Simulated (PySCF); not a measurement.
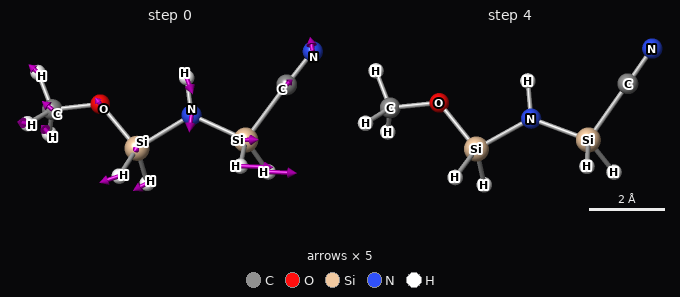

The structure of C2H8N2OSi2 before (left) and after (right) a relaxation, at one scale. The purple arrows give the displacements, 5 times their true length.

The picture is a ball-and-stick view, seen at a tilt.

The start comes from GFN2-xTB. Its atoms were then displaced at random by about 0.01 Å.

Computed with PBE0-D3(BJ)/def2-SVP geometry optimisation, gas phase (PySCF 2.14.0, density-fitted response routines). 

> Describe what moved and what it gained.

The largest move after the best rigid fit is that of an H atom, 0.19 Å. Largest moves by element: H 0.19 Å, N 0.10 Å, Si 0.08 Å, C 0.08 Å, O 0.05 Å. Near-neighbour distances that change, for instance: O–Si 1.603 → 1.656 Å, C–H 1.065 → 1.105 Å, N–Si 1.685 → 1.724 Å, H–Si 1.452 → 1.490 Å. Among the angles between lasting bonds that change: Si–N–H 122.5° → 115.8°, Si–N–Si 126.2° → 132.4°, N–Si–H 109.3° → 111.9°. The energy falls by 0.240 eV in 4 geometry steps.

Timing: the PBE0-D3(BJ)/def2-SVP geometry optimisation behind this (15 atoms in its input) took 29 s of wall time on one thread of Intel Xeon 6975P-C, with a peak memory of 0.59 GiB. The host was shared with other jobs.
